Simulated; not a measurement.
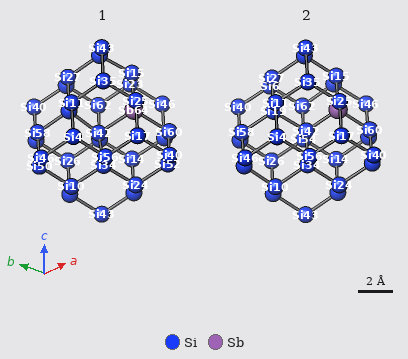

Two geometries of a defect cell of composition Si$_{63}$Sb (cell charge −1), drawn at one scale. One is the start of a relaxation, the other its converged end. The picture is a ball-and-stick view of the atoms within 5.8 Å of the atom that moves most (axes of the cell of the calculation (origin shifted)), seen from a free direction.

Method: DFT, PBEsol, PAW, plane waves. Set-up: plane-wave cutoff 420 eV; k-point mesh 1 × 1 × 1; mesh shifted by (0.25, 0.25, 0.25); collinear spin; atoms relaxed in a fixed cell; force threshold 0.03 eV/Å; at most 80 steps.

Question: Which one is relaxed?

Answer: Structure 1 is the relaxed one. The atoms of the start lie slightly off their symmetric places, so part of the fall in energy undoes that. Over 5 geometry steps the energy falls by 1.879 eV per cell of the calculation. The largest force component goes from 2.2 to 0.0063 eV/Å. The largest move is that of a Si atom, 0.27 Å along [−1 1 −1]. Largest moves by element: Si 0.27 Å, Sb 0.05 Å. The lattice vectors keep their values. Near-neighbour distances that change, for instance: Sb–Si 2.337 → 2.591 Å, Sb–Si 2.326 → 2.572 Å, Sb–Si 2.406 → 2.572 Å, Si–Si 2.303 → 2.370 Å. Among the angles between lasting bonds that change: Si–Si–Si 111.6° → 103.2°, Si–Si–Sb 111.3° → 103.1°, Si–Si–Si 111.5° → 103.8°. The program noted that the starting moments weren't kept.

Limits of the set-up: the cell is charged, on a uniform background, and energies carry no finite-size correction.

Cost: the PBEsol relaxation behind this (64 atoms in its input) took 4.9 s (wall time) on one NVIDIA GB200 GPU, with 8 threads of Arm Neoverse V2. The command was `dft run in.yaml --threads 8 --pin off --max-ram 118750MiB --runs-dir r --events-out ev --progress --plain --backend cuda --devices 0, --max-vram 170GiB`. The host was shared, and the program was a development build.
